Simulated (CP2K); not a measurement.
**singlet OH+: a chain of runs**

Wanted: energy and gradient (singlet OH+, PBE0/DZVP-MOLOPT-PBE0-GTH), then energy and gradient (doublet OH, UPBE0/DZVP-MOLOPT-PBE0-GTH), then energy and gradient (singlet OH+, PBE0/DZVP-MOLOPT-PBE0-GTH), then energy and gradient (doublet OH, UPBE0/DZVP-MOLOPT-PBE0-GTH), then energy and forces (singlet OH+, PBE0/DZVP-MOLOPT-PBE0-GTH), then energy and forces (doublet OH, UPBE0/DZVP-MOLOPT-PBE0-GTH), then energy and forces (singlet OH+, PBE0/DZVP-MOLOPT-PBE0-GTH) of HO. The setting varied is the admm basis. 

The results are computed with CP2K 2026.2.

### Step 1. The system as given

The species is OH+ (2 atoms), meant as a singlet with charge +1. As SMILES of the parent species, `[OH]`. Geometry: relaxed at GFN2-xTB. That shape belongs to the parent species and isn't relaxed for this state.

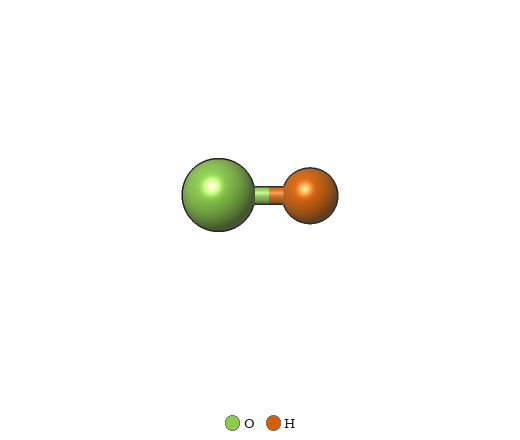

Viewed from a chosen angle; oxygen green, hydrogen orange.

### Step 2. Energy and gradient at PBE0/DZVP-MOLOPT-PBE0-GTH (core potential, admm exchange PBEX, admm type ADMM2) (run 1)

File molecule.xyz:

```xyz
2

O      0.411770    -0.131830     0.212430
H     -0.411770     0.131830    -0.212430
```

File gas.inp:

```
&global
  project_name gas
  run_type ENERGY_FORCE
  print_level MEDIUM
&end global
&force_eval
  method QS
  &dft
    basis_set_file_name BASIS_MOLOPT_UZH
    basis_set_file_name BASIS_ADMM
    potential_file_name POTENTIAL_UZH
    charge 1
    multiplicity 1
    &qs
      method GPW
      eps_default 1.0E-10
    &end qs
    &mgrid
      cutoff 400
      rel_cutoff 50
      ngrids 4
    &end mgrid
    &poisson
      periodic NONE
      poisson_solver WAVELET
    &end poisson
    &scf
      scf_guess ATOMIC
      eps_scf 1.0E-06
      max_scf 50
      &ot ON
        minimizer DIIS
        preconditioner FULL_SINGLE_INVERSE
      &end ot
      &outer_scf
        eps_scf 1.0E-06
        max_scf 8
      &end outer_scf
    &end scf
    &xc
      &xc_functional
        &hyb_gga_xc_pbeh
        &end hyb_gga_xc_pbeh
      &end xc_functional
      &hf
        fraction 0.25
        &screening
          eps_schwarz 1.0E-09
          screen_on_initial_p F
        &end screening
        &interaction_potential
          potential_type COULOMB
        &end interaction_potential
        &memory
          max_memory 1750
        &end memory
      &end hf
    &end xc
    &auxiliary_density_matrix_method
      admm_type ADMM2
      exch_correction_func PBEX
    &end auxiliary_density_matrix_method
    &print
      &moments
        periodic F
        reference COM
        max_moment 1
      &end moments
      &mo_cubes
        nlumo 3
        nhomo -1
        write_cube F
      &end mo_cubes
      &hirshfeld OFF
      &end hirshfeld
    &end print
  &end dft
  &subsys
    &cell
      abc [angstrom] 7.8 7.8 7.8
      periodic NONE
    &end cell
    &topology
      coord_file_name molecule.xyz
      coord_file_format XYZ
      &center_coordinates
      &end center_coordinates
    &end topology
    &kind O
      basis_set ORB DZVP-MOLOPT-PBE0-GTH-q6
      basis_set AUX_FIT cFIT3
      potential GTH-PBE0-q6
    &end kind
    &kind H
      basis_set ORB DZVP-MOLOPT-PBE0-GTH-q1
      basis_set AUX_FIT cFIT3
      potential GTH-PBE0-q1
    &end kind
  &end subsys
  &print
    &forces ON
    &end forces
  &end print
&end force_eval
```

Run with:

```bash
$ OMP_NUM_THREADS=2 cp2k.psmp -i gas.inp -o gas.out
```

Standard output:

```text
CP2K| version string:                                       CP2K version 2026.2
[...]
 GLOBAL| Method name                                                        CP2K
[...]
 GLOBAL| Run type                                                   ENERGY_FORCE
[...]
 DFT| Spin restricted Kohn-Sham (RKS) calculation                            RKS
 DFT| Multiplicity                                                             1
[...]
 DFT| Charge                                                                   1
[...]
 FUNCTIONAL| HYB_GGA_XC_PBEH:
[...]
 QS| Method:                                                                 GPW
[...]
 QS| Density cutoff [a.u.]:                                                200.0
[...]
 QS| Relative density cutoff [a.u.]:                                        25.0
[...]
                             - Atoms:                                          2
[...]
                             - Spherical basis functions:                     18
[...]
 Number of electrons:                                                          6
[...]
     1 OT DIIS     0.80E-01    1.0     0.47955366       -15.5373887733 -1.55E+01
[...]
    49 OT SD       0.80E-01    0.6     0.00000070       -15.9192619926 -8.82E-09
  *** SCF run converged in    49 steps ***
[...]
  Overlap energy of the core charge distribution:               0.00000003367915
  Self energy of the core charge distribution:                -42.57032883623186
  Core Hamiltonian energy:                                     11.49624605861613
  Hartree energy:                                              18.52178428590008
  Exchange-correlation energy:                                 -2.58142855064411
  Hartree-Fock Exchange energy:                                -0.78553498396468
  Total energy:                                               -15.91926199264529
[...]
                     Mulliken Population Analysis
 #  Atom  Element  Kind  Atomic population                           Net charge
       1     O        1          5.294636                              0.705364
       2     H        2          0.705364                              0.294636
 # Total charge                              6.000000                  1.000000
[...]
  Dipole moment [Debye]
    X= -0.1823149E+01 Y=  0.5828484E+00 Z= -0.9398120E+00  Total=      2.1323298
[...]
 HOMO - LUMO gap [eV] :    3.437170
 ENERGY| Total FORCE_EVAL ( QS ) energy [hartree]            -15.919261992645394
 FORCES| Atomic forces [hartree/bohr]
 FORCES|   Atom     x               y               z               |f|
 FORCES|      1  5.15931109E-02 -1.65453791E-02  3.23873491E-02   6.31232052E-02
 FORCES|      2 -5.21413384E-02  1.64391774E-02 -2.68886514E-02   6.09259000E-02
 FORCES| Sum    -5.48227492E-04 -1.06201660E-04  5.49869774E-03
 FORCES| Total atomic force                                       5.52698010E-03
[...]
```

Run time: 34 s. Hardware: 2 threads of Intel Xeon 6975P-C (Granite Rapids), shared host; peak memory 0.7 GiB.

### Step 3. Doublet neutral OH: energy and gradient at UPBE0/DZVP-MOLOPT-PBE0-GTH (core potential, admm exchange PBEX, admm type ADMM2) (run 2)

molecule.xyz is that of step 2.

File job.inp:

```
&GLOBAL
    PROJECT_NAME job
    RUN_TYPE ENERGY_FORCE
    PRINT_LEVEL MEDIUM
&END

&FORCE_EVAL
    METHOD QS
    &DFT
        BASIS_SET_FILE_NAME BASIS_MOLOPT_UZH
        BASIS_SET_FILE_NAME BASIS_ADMM
        POTENTIAL_FILE_NAME POTENTIAL_UZH
        MULTIPLICITY 2
        UKS T
        # Quickstep
        &QS
            METHOD GPW
            EPS_DEFAULT 1.0E-10
        &END
        # real-space grids
        &MGRID
            CUTOFF 400
            REL_CUTOFF 50
            NGRIDS 4
        &END
        # no periodic images
        &POISSON
            PERIODIC NONE
            POISSON_SOLVER WAVELET
        &END
        # SCF settings
        &SCF
            SCF_GUESS ATOMIC
            EPS_SCF 1.0E-06
            MAX_SCF 40
            &OT
                MINIMIZER CG
                PRECONDITIONER FULL_ALL
            &END
            &OUTER_SCF
                EPS_SCF 1.0E-06
                MAX_SCF 8
            &END
        &END
        &XC
            &XC_FUNCTIONAL
                &HYB_GGA_XC_PBEH
                &END
            &END
            # exact exchange
            &HF
                FRACTION 0.25
                &SCREENING
                    EPS_SCHWARZ 1.0E-09
                &END
                &MEMORY
                    MAX_MEMORY 1750
                &END
            &END
        &END
        &AUXILIARY_DENSITY_MATRIX_METHOD
            ADMM_TYPE ADMM2
            EXCH_CORRECTION_FUNC PBEX
        &END
        &PRINT
            &MOMENTS
                PERIODIC F
                REFERENCE COM
                MAX_MOMENT 1
            &END
            &MO_CUBES
                NLUMO 1
                NHOMO -1
                WRITE_CUBE F
            &END
            &HIRSHFELD OFF
            &END
        &END
    &END
    &SUBSYS
        # vacuum box
        &CELL
            ABC 7.8 7.8 7.8
            PERIODIC NONE
        &END
        &TOPOLOGY
            COORD_FILE_NAME molecule.xyz
            COORD_FILE_FORMAT XYZ
            &CENTER_COORDINATES
            &END
        &END
        &KIND O
            BASIS_SET ORB DZVP-MOLOPT-PBE0-GTH-q6
            BASIS_SET AUX_FIT FIT3
            POTENTIAL GTH-PBE0-q6
        &END
        &KIND H
            BASIS_SET ORB DZVP-MOLOPT-PBE0-GTH-q1
            BASIS_SET AUX_FIT FIT3
            POTENTIAL GTH-PBE0-q1
        &END
    &END
    # extra output
    &PRINT
        &FORCES ON
        &END
    &END
&END
```

Run with:

```bash
$ OMP_NUM_THREADS=2 cp2k.psmp -i job.inp > job.out 2>&1
```

Standard output:

```text
CP2K| version string:                                       CP2K version 2026.2
[...]
 GLOBAL| Method name                                                        CP2K
[...]
 GLOBAL| Run type                                                   ENERGY_FORCE
[...]
 DFT| Spin unrestricted (spin-polarized) Kohn-Sham calculation               UKS
 DFT| Multiplicity                                                             2
[...]
 DFT| Charge                                                                   0
[...]
 FUNCTIONAL| HYB_GGA_XC_PBEH:
[...]
 QS| Method:                                                                 GPW
[...]
 QS| Density cutoff [a.u.]:                                                200.0
[...]
 QS| Relative density cutoff [a.u.]:                                        25.0
[...]
                             - Atoms:                                          2
[...]
                             - Spherical basis functions:                     18
[...]
 Number of electrons:                                                          4
[...]
     1 OT CG       0.15E+00    1.4     0.14241971       -16.1335442949 -1.61E+01
[...]
    10 OT CG       0.62E+00    1.1     0.00000081       -16.5243498067 -1.92E-10
  *** SCF run converged in    10 steps ***
[...]
  Overlap energy of the core charge distribution:               0.00000003367915
  Self energy of the core charge distribution:                -42.57032883623186
  Core Hamiltonian energy:                                     12.17318145385450
  Hartree energy:                                              17.66283985637897
  Exchange-correlation energy:                                 -2.90931002917729
  Hartree-Fock Exchange energy:                                -0.88073228517393
  Total energy:                                               -16.52434980667045
[...]
                     Mulliken Population Analysis
 #  Atom  Element  Kind  Atomic population (alpha,beta) Net charge  Spin moment
       1     O        1         3.582948     2.560235    -0.143184     1.022713
       2     H        2         0.417052     0.439765     0.143184    -0.022713
 # Total charge and spin        4.000000     3.000000    -0.000000     1.000000
[...]
  Dipole moment [Debye]
    X= -0.1466408E+01 Y=  0.4694196E+00 Z= -0.7564114E+00  Total=      1.7154786
[...]
 HOMO - LUMO gap [eV] :    5.080758
 ENERGY| Total FORCE_EVAL ( QS ) energy [hartree]            -16.524349806670251
 FORCES| Atomic forces [hartree/bohr]
 FORCES|   Atom     x               y               z               |f|
 FORCES|      1  8.85236984E-03 -3.72718641E-03  5.32585203E-03   1.09827624E-02
 FORCES|      2 -8.89076866E-03  2.85457986E-03 -4.59348617E-03   1.04064648E-02
 FORCES| Sum    -3.83988206E-05 -8.72606554E-04  7.32365863E-04
 FORCES| Total atomic force                                       1.13985807E-03
[...]
```

Run time: 88 s. Hardware: 2 threads of Intel Xeon 6975P-C (Granite Rapids), shared host; peak memory 0.84 GiB.

(Part 1 of 2 ends here.)
